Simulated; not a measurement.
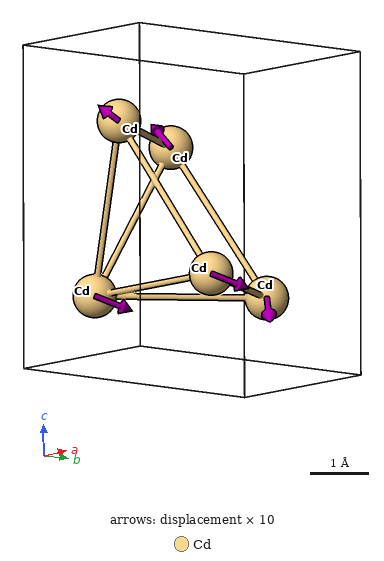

A relaxation of solid Cd (a generated structure, set up in P1) (coarse preliminary run). The starting structure is drawn; purple arrows show the displacements (the part carried along by the change of the cell is left out), magnified 10 times.

The picture is a ball-and-stick view of the cell of the calculation, seen from a free direction.

Method: DFT PBE, scalar-relativistic, plane waves, PAW. Settings: plane-wave cutoff 420 eV; k-point mesh 8 × 4 × 4; occupations gaussian; smearing width 0.2 eV; no spin polarisation; cell and atoms relaxed; force threshold 0.025 eV/Å; at most 60 steps.

**Describe the change and its energy.**

After 5 accepted moves (7 points after the start) the energy has fallen by 20.3 meV per atom. The largest force component goes from 0.37 to 0.0021 eV/Å. Pressure: 1.36 GPa at the start and −0.02 GPa at the end. The line search rejected the trial step at point 2 of the run. The SCF was repeated once at an unchanged geometry on a basis and grid sized afresh for the cell, which shifted the energy by 0.1 meV per atom at most. The largest move relative to the cell is that of a Cd atom, 0.077 Å along [2 3 −1]. The volume changes by +1.1 %, with a 3.023 → 3.126 Å (+3.4 %), b 5.197 → 5.258 Å (+1.2 %), c 5.705 → 5.514 Å (−3.4 %), α 88.8° → 90.0°, β 90.2° → 90.0°, γ 90.5° → 90.0°. Some distances before and after: Cd–Cd 3.525 → 3.306 Å, Cd–Cd 3.374 → 3.233 Å, Cd–Cd 2.922 → 3.059 Å, Cd–Cd 3.428 → 3.307 Å. The space group (tolerance 0.01 Å) goes from P1 (No. 1) to Cmcm (No. 63). The run took 3.3 min on 1 thread of Arm Neoverse V1, with other jobs on the host, peak memory 0.45 GiB.
